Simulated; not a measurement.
# 1T-HfO2 monolayer: dipole of the cell against applied field, fitted and tested on a withheld row

System: 1T-HfO2 monolayer, 2 O and 1 Hf in the cell. Cell as run: a = 3.242, b = 3.242, c = 19.947 Å, angles 90.0, 90.0, 120.0°, 3 atoms. From the study “1T-HfO2 monolayer in a perpendicular field”.

Method: plane-wave DFT, PBE-D3(BJ), built-in PAW; response to a field along the normal, atoms held. Semilocal functionals give gaps that are too small, and excitons are not included. The field series itself is without spin-orbit coupling.

The table, with one value held back:

```tsv
applied field (V/Å)	dipole of the cell (e·Å)
-0.3	-0.0446
-0.1	-0.0149
0	0.0000
0.1	?
0.5	0.0744
```

Choose a law, fit it, and give the withheld dipole of the cell (applied field = 0.1 V/Å).

**Law.** In a weak field the induced dipole is proportional to the field, so the points should lie on a straight line whose intercept is the permanent dipole. In symbols, p = c0 + c1 F, with dipole of the cell in e·Å.

**Fit.** Least squares on 4 rows: the means are 0.025 for F and 0.003725 for the value; the sums about the means are Sxx = 0.3475 and Sxy = 0.0516975. So c1 = Sxy/Sxx = 0.14877 and c0 = 0.003725 − c1 × 0.025 = 5.7554e-6.

```tsv
applied field (V/Å)	computed	fit	computed − fit
-0.3	-0.0446	-0.04463	0.00003
-0.1	-0.0149	-0.01487	-0.00003
0	0.0000	0.00001	-0.00001
0.5	0.0744	0.07439	0.00001
```

The slope, 0.149 e Å²/V, is the response of the cell; times 14.40 eV Å it is a polarisability volume α of 2.14 Å³. Over the cell's area of 9.105 Å², 4πα/A = 2.96 Å, which in a slab model is d (1 − 1/ε).

**Prediction.** At applied field = 0.1 V/Å the law predicts 0.01488 e·Å. The computed value is 0.0149 e·Å, within one unit of its last digit of the prediction. The row lies between fitted rows, so this is an interpolation. The miss is of the size of the rounding of the printed values.

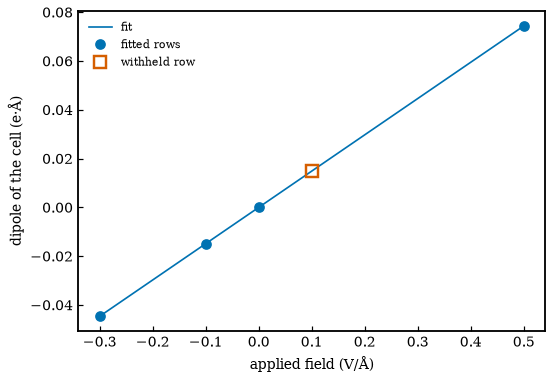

The rows, the fitted law and the withheld row.

Wall times in the study that this comes from, which may hold more runs than are used here (PBE-D3(BJ), HfO2, 3 atoms, k-mesh 18×18×1, cutoff 420 eV), all on 2 threads of AMD EPYC 7R43 (Zen 3), shared host:

| run | runs | wall time |
| --- | --- | --- |
| SCF, bands and DOS | 2 | 41 to 46 s each |
| SCF and bands | 3 | 25 s each |

[Logs are printed without paths, hosts, clocks, repeated set-up lines and the standing remarks that a program may print on its own settings, such as how far it seeks lower states.]

[Hosts, paths, dates, database ids (printed as entryN), source tags and the programs' standing remarks are cut or masked in the printed files.]

[Maps of the electrostatic potential energy from the program leave out the sawtooth potential of an applied field or a dipole correction, so their vacuum need not be flat; planar profiles and work functions include it.]
